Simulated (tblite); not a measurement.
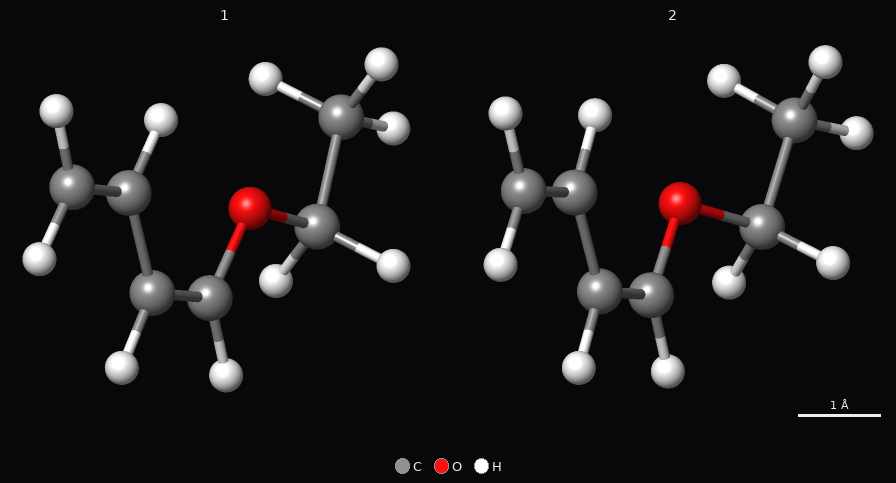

Two geometries of C6H10O, drawn at one scale. One is the start of a relaxation, the other its converged end. Style: ball-and-stick. Shown from a free direction.

Computed with GFN2-xTB geometry optimisation, gas phase in tblite 0.8.0. 

Q: Which one is relaxed?

A: Structure 1 is the relaxed one. The atom that moves furthest after the best rigid fit is the O atom (0.27 Å). By element the largest moves are O 0.27 Å, H 0.22 Å, C 0.11 Å. Among the contacts that change: C–O 1.437 → 1.413 Å, C–C 1.351 → 1.330 Å, C–O 1.376 → 1.355 Å, C–H 1.093 → 1.076 Å. Bond angles that change, for instance: C–O–C 111.8° → 116.4°, H–C–H 105.8° → 108.6°, C–C–H 118.1° → 115.3°. After 63 geometry steps the energy has fallen by 8.64 kJ/mol.
